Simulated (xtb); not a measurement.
## Frequency calculation, with input and output: Si₂H₆SO (part 1 of 2)

Si₂H₆SO, computed with GFN2-xTB (xtb 6.7.1 later snapshot).

The geometry was optimised with GFN2-xTB.

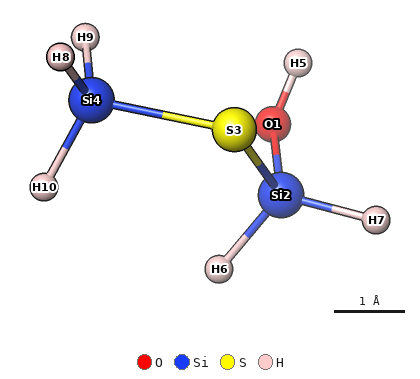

**Figure 1.** The structure (ball-and-stick view, seen at a tilt; atoms are numbered from 1 in the order of the input).

## Results in brief

- outcome: converged
- electrons treated: 26
- total energy: −13.937068 hartree
- dispersion energy: −0.007320 hartree
- basis functions: 40
- HOMO: −10.01 eV
- LUMO: −5.45 eV
- zero-point energy: 0.056389 hartree
- dipole moment: 2.34 D
- wavenumbers, lowest and highest: 43 and 3648 cm⁻¹
- hardware: 1 thread of Arm Neoverse V1, 24 GiB of memory available, shared host
- wall time: 2 s
- peak memory: 0.076 GiB

## Input (mol.xyz)
```
10

O      0.62220     0.98172    -1.69242
Si     1.23732     0.88565    -0.19804
S     -0.33488     0.67060     1.26368
Si    -1.24800    -1.18984     0.73523
H     -0.07395     1.59255    -1.92328
H      2.04101    -0.31696    -0.27654
H      1.90052     2.10368     0.23020
H     -2.29592    -1.33320     1.72975
H     -1.78265    -1.09304    -0.61889
H     -0.24055    -2.24075     0.81371
```

## File .CHRG
```
0
```

## File .UHF
```
0
```

Launch command:
```bash
xtb --raman --hess --ptb -P 1 -- mol.xyz > xtb.out 2> xtb.err
```

## Log
```
* xtb version 6.7.1
   ID    Z sym.   atoms
    1    8 O      1
    2   14 Si     2, 4
    3   16 S      3
    4    1 H      5-10

           -------------------------------------------------
          |                Calculation Setup                |
           -------------------------------------------------

          program call               : xtb --raman --hess --ptb -P 1 -- mol.xyz
          coordinate file            : mol.xyz
          omp threads                :                     1

           -------------------------------------------------
          |                 G F N 2 - x T B                 |
           -------------------------------------------------

      * Hamiltonian:
        H0-scaling (s, p, d)           1.850000    2.230000    2.230000
        zeta-weighting                 0.500000
      * Dispersion:
        s8                             2.700000
        a1                             0.520000
        a2                             5.000000
        s9                             5.000000
      * Repulsion:
        kExp                           1.500000    1.000000
        rExp                           1.000000
      * Coulomb:
        alpha                          2.000000
        third order                    shell-resolved
        anisotropic                    true
        a3                             3.000000
        a5                             4.000000
        cn-shift                       1.200000
        cn-exp                         4.000000
        max-rad                        5.000000

          ...................................................
          :                      SETUP                      :
          :.................................................:
          :  # basis functions                  40          :
          :  # atomic orbitals                  37          :
          :  # shells                           17          :
          :  # electrons                        26          :
          :  max. iterations                   250          :
          :  Hamiltonian                  GFN2-xTB          :
          :  restarted?                      false          :
          :  GBSA solvation                  false          :
          :  PC potential                    false          :
          :  electronic temp.          300.0000000     K    :
          :  accuracy                    1.0000000          :
          :  -> integral cutoff          0.2500000E+02      :
          :  -> integral neglect         0.1000000E-07      :
          :  -> SCF convergence          0.1000000E-05 Eh   :
          :  -> wf. convergence          0.1000000E-03 e    :
          :  Broyden damping             0.4000000          :
          :  net charge                          0          :
          :  unpaired electrons                  0          :
          ...................................................

 iter      E             dE          RMSdq      gap      omega  full diag
   1    -13.8649083 -0.138649E+02  0.986E+00    6.05       0.0  T
   2    -14.0259385 -0.161030E+00  0.343E+00    4.19       1.0  T
   3    -14.0311297 -0.519117E-02  0.280E+00    4.71       1.0  T
   4    -14.0346125 -0.348285E-02  0.108E+00    4.54       1.0  T
   5    -14.0333168  0.129569E-02  0.916E-01    4.64       1.0  T
   6    -14.0349902 -0.167336E-02  0.248E-01    4.60       1.0  T
   7    -14.0351064 -0.116166E-03  0.928E-02    4.54       1.0  T
   8    -14.0351180 -0.116345E-04  0.566E-02    4.56       1.0  T
   9    -14.0351230 -0.499339E-05  0.338E-02    4.55       1.0  T
  10    -14.0351238 -0.765119E-06  0.110E-02    4.55       2.9  T
  11    -14.0351239 -0.966471E-07  0.495E-03    4.56       6.4  T
  12    -14.0351239 -0.273021E-07  0.112E-03    4.56      28.2  T
  13    -14.0351239  0.102931E-09  0.534E-04    4.56      59.2  T
  14    -14.0351239 -0.972548E-09  0.103E-04    4.56     308.0  T

   *** convergence criteria satisfied after 14 iterations ***

         #    Occupation            Energy/Eh            Energy/eV
      -------------------------------------------------------------
         1        2.0000           -0.7800789             -21.2270
       ...           ...                  ...                  ...
         7        2.0000           -0.4977236             -13.5437
         8        2.0000           -0.4452866             -12.1169
         9        2.0000           -0.4437587             -12.0753
        10        2.0000           -0.4409775             -11.9996
        11        2.0000           -0.4126329             -11.2283
        12        2.0000           -0.3974191             -10.8143
        13        2.0000           -0.3676855             -10.0052 (HOMO)
        14                         -0.2002771              -5.4498 (LUMO)
        15                         -0.1933180              -5.2604
        16                         -0.1868928              -5.0856
        17                         -0.1833217              -4.9884
        18                         -0.1686157              -4.5883
       ...                                ...                  ...
        37                          0.8422277              22.9182
      -------------------------------------------------------------
                  HL-Gap            0.1674084 Eh            4.5554 eV
             Fermi-level           -0.2839813 Eh           -7.7275 eV

 SCC (total)                   0 d,  0 h,  0 min,  0.007 sec
 SCC setup                      ...        0 min,  0.000 sec (  0.945%)
 Dispersion                     ...        0 min,  0.000 sec (  0.499%)
 classical contributions        ...        0 min,  0.000 sec (  0.109%)
 integral evaluation            ...        0 min,  0.001 sec ( 12.907%)
 iterations                     ...        0 min,  0.005 sec ( 61.515%)
 molecular gradient             ...        0 min,  0.002 sec ( 22.960%)
 printout                       ...        0 min,  0.000 sec (  0.885%)

         :::::::::::::::::::::::::::::::::::::::::::::::::::::
         ::                     SUMMARY                     ::
         :::::::::::::::::::::::::::::::::::::::::::::::::::::
         :: total energy             -13.937067867229 Eh    ::
         :: gradient norm              0.000022399134 Eh/a0 ::
         :: HOMO-LUMO gap              4.555413361167 eV    ::
         ::.................................................::
         :: SCC energy               -14.035116703228 Eh    ::
         :: -> isotropic ES            0.058983647458 Eh    ::
         :: -> anisotropic ES          0.001862106623 Eh    ::
         :: -> anisotropic XC          0.001359149559 Eh    ::
         :: -> dispersion             -0.007320193676 Eh    ::
         :: repulsion energy           0.098048835998 Eh    ::
         :: add. restraining           0.000000000000 Eh    ::
         :: total charge               0.000000000000 e     ::
         :::::::::::::::::::::::::::::::::::::::::::::::::::::

           -------------------------------------------------
          |                Numerical Hessian                |
           -------------------------------------------------
step length          :   0.00500
SCC accuracy         :   0.30000
Hessian scale factor :   1.00000
frozen atoms in %    :   0.00000    0
RMS gradient         :   0.00002
estimated CPU  time      0.01 min
Hessian matrix computed using GFN2-xTB.

           -------------------------------------------------
          |                      P T B                      |
           -------------------------------------------------

                              @@@ @

Calculating vibrational intensities using PTB ...
estimated CPU  time      0.03 min
... done.

writing file <hessian>, containing the non-mass-weighted Hessian matrix in atomic units (Eₕ/Bohr²).

 projected vibrational frequencies (cm⁻¹)
eigval :       -0.00    -0.00    -0.00     0.00     0.00     0.00
eigval :       43.22    80.21   115.70   196.53   293.74   467.40
eigval :      492.07   525.52   532.78   567.40   601.32   729.69
eigval :      742.97   756.99   765.10   779.84   802.68   909.93
eigval :     2291.12  2305.42  2356.14  2366.19  2381.64  3648.50
           -------------------------------------------------
          |                Property Printout                |
           -------------------------------------------------

    * Orbital Energies and Occupations

         #    Occupation            Energy/Eh            Energy/eV
      -------------------------------------------------------------
         1        2.0000           -0.7800789             -21.2270
         2        2.0000           -0.7328068             -19.9407
         3        2.0000           -0.6768656             -18.4185
         4        2.0000           -0.6479192             -17.6308
         5        2.0000           -0.5644354             -15.3591
         6        2.0000           -0.5008338             -13.6284
         7        2.0000           -0.4977238             -13.5438
         8        2.0000           -0.4452863             -12.1169
         9        2.0000           -0.4437586             -12.0753
        10        2.0000           -0.4409772             -11.9996
        11        2.0000           -0.4126330             -11.2283
        12        2.0000           -0.3974195             -10.8143
        13        2.0000           -0.3676861             -10.0052 (HOMO)
        14                         -0.2002768              -5.4498 (LUMO)
        15                         -0.1933176              -5.2604
        16                         -0.1868925              -5.0856
        17                         -0.1833213              -4.9884
        18                         -0.1686154              -4.5883
        19                         -0.1356496              -3.6912
        20                         -0.0993129              -2.7024
        21                         -0.0774284              -2.1069
        22                         -0.0584261              -1.5899
        23                         -0.0252750              -0.6878
        24                         -0.0117127              -0.3187
       ...                                ...                  ...
        37                          0.8422279              22.9182
      -------------------------------------------------------------
                  HL-Gap            0.1674093 Eh            4.5554 eV
             Fermi-level           -0.2839814 Eh           -7.7275 eV

     #   Z          covCN         q      C6AA      α(0)
     1   8          1.576    -0.462    22.140     6.349
     2  14          3.501     0.547    99.344    19.284
     3  16          1.750    -0.491   163.071    21.494
     4  14          3.647     0.485    97.924    18.974
     5   1          0.809     0.315     0.677     1.292
     6   1          0.922    -0.065     4.489     3.313
     7   1          0.921    -0.063     4.427     3.291
     8   1          0.921    -0.083     5.010     3.501
     9   1          0.919    -0.091     5.253     3.585
    10   1          0.920    -0.092     5.281     3.594

 Mol. C6AA /au·bohr⁶  :       2387.561563
 Mol. C8AA /au·bohr⁸  :     101002.555905
 Mol. α(0) /au        :         84.677452

Wiberg/Mayer (AO) data.
largest (>0.10) Wiberg bond orders for each atom

 ---------------------------------------------------------------------------
     #   Z sym  total        # sym  WBO       # sym  WBO       # sym  WBO
```
